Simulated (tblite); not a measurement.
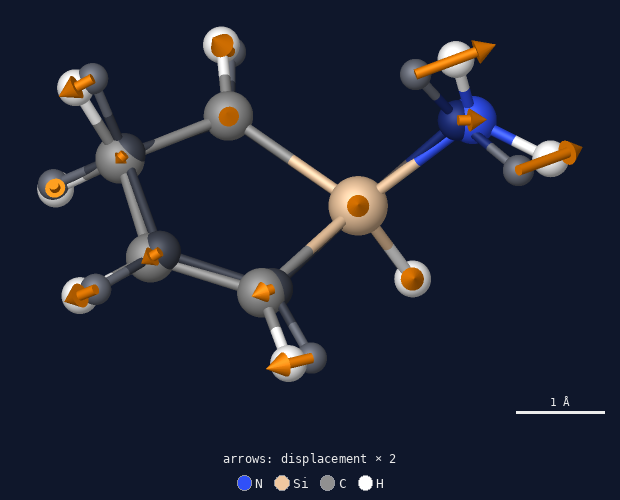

This is a relaxation of C$_{4}$H$_{8}$NSi (multiplicity 2). The starting structure is drawn faded, the final one solid; orange arrows show the displacements, 2 times their true length. The two geometries are superimposed by the best rigid fit.

Style: ball-and-stick. Shown from a free direction.

Computed with GFN2-xTB geometry optimisation, gas phase (tblite). 

> Atoms of which element are displaced furthest, and by how much?

Hydrogen: up to 0.51 Å, against 0.17 Å for nitrogen.

> Describe the change and its energy.

The atom that moves furthest after the best rigid fit is an H atom (0.51 Å). By element the largest moves are H 0.51 Å, N 0.17 Å, Si 0.16 Å, C 0.14 Å. Among the contacts that change: C–Si 1.814 → 1.852 Å, C–Si 1.854 → 1.890 Å, N–Si 1.701 → 1.730 Å, C–C 1.525 → 1.501 Å. Among the angles between lasting bonds that change: N–Si–C 109.0° → 121.2°, Si–N–H 108.2° → 118.9°, N–Si–H 112.7° → 104.0°. Over 74 geometry steps the energy falls by 32.5 kJ/mol. The run took 0.24 s on 1 thread of AMD EPYC 9R45 96-Core Processor (shared host).
